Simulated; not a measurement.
# Run report: CH5AlBF, single-point calculation

CH5AlBF, set up with RKS B3LYP-D3/def2-SVPD.

The geometry comes from this level: PBE0-D4/def2-TZVP.

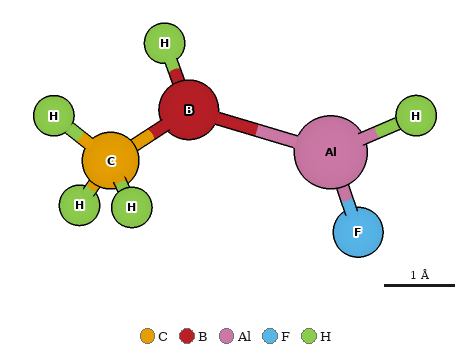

The structure (ball-and-stick view, seen at a tilt). Sticks mark near contacts. Bond lengths as drawn: Al–B 2.13 Å, Al–F 1.66 Å, Al–H 1.59 Å, B–C 1.55 Å, B–H 1.20 Å and C–H 1.09 to 1.11 Å.

Input
```yaml
crystal:
  periodic: [false, false, false]
  atoms:
    - {symbol: C, position_ang: [-0.577871, 1.037856, 0.822116]}
    - {symbol: B, position_ang: [0.405862, 0.459964, -0.233486]}
    - {symbol: Al, position_ang: [0.617410, -1.597670, -0.750000]}
    - {symbol: F, position_ang: [-0.439361, -2.224453, -1.866562]}
    - {symbol: H, position_ang: [-1.446860, 1.310671, 0.193282]}
    - {symbol: H, position_ang: [-0.958802, 0.355755, 1.583369]}
    - {symbol: H, position_ang: [-0.255481, 1.974221, 1.284753]}
    - {symbol: H, position_ang: [1.051449, 1.268502, -0.851095]}
    - {symbol: H, position_ang: [1.692154, -2.631147, -0.199576]}
basis:
  gaussian: {orbitals: def2-SVPD, fitting: {mean_field: def2-universal-jkfit}, final_grid: {core_spheres: 5, valence_spheres: 4, degree: 11}}
hamiltonian: {xc: {name: B3LYP-D3}}
output: {forces: true}
```

Command:
```bash
dft run in.yaml --threads 2 --pin off --events-out ev --progress --plain --max-ram 4352MiB
```

The program's output
```
Error: YAML parse error: error: line 15 column 19: hamiltonian.xc: no functional is named "B3LYP-D3"; the names, which are not case-sensitive, are SVWN5, SPW92, PBE, PBE0, PBEsol, revPBE, revPBE0, RPBE, rPW86-PBE, HSE06, wPBEh, LC-wPBE, HISS, HF, BLYP, B3LYP, B3LYP5, BHLYP, CAM-B3LYP, r2SCAN, r2SCANh, r2SCAN0, r2SCAN50, B97, wB97, wB97X, wB97X-V, B97M-V, wB97M-V, B2PLYP, B2GP-PLYP, PBE0-DH, PBE-QIDH
  --> <input>:15:19
   |
13 | basis:
14 |   gaussian: {orbitals: def2-SVPD, fitting: {mean_field: def2-universal-jkfit}, fina…
15 | hamiltonian: {xc: {name: B3LYP-D3}}
   |                   ^ hamiltonian.xc: no functional is named "B3LYP-D3"; the names, which are not case-sensitive, are SVWN5, SPW92, PBE, PBE0, PBEsol, revPBE, revPBE0, RPBE, rPW86-PBE, HSE06, wPBEh, LC-wPBE, HISS, HF, BLYP, B3LYP, B3LYP5, BHLYP, CAM-B3LYP, r2SCAN, r2SCANh, r2SCAN0, r2SCAN50, B97, wB97, wB97X, wB97X-V, B97M-V, wB97M-V, B2PLYP, B2GP-PLYP, PBE0-DH, PBE-QIDH
16 | output: {forces: true}
   |
```

Outcome

- outcome: refused by the program
- hardware: 2 threads of Arm Neoverse V2, 23 GiB of memory available, shared host

Diagnosis

The input was spoiled on purpose: method. The program refused the input: “YAML parse error: error: line 15 column 19: hamiltonian.xc: no functional is named "B3LYP-D3" …”

Timing: the run behind this (9 atoms in its input) lasted 0.05 s of wall time on 2 threads of Arm Neoverse V2. The machine was shared, so the time is rough. The program was a development build.
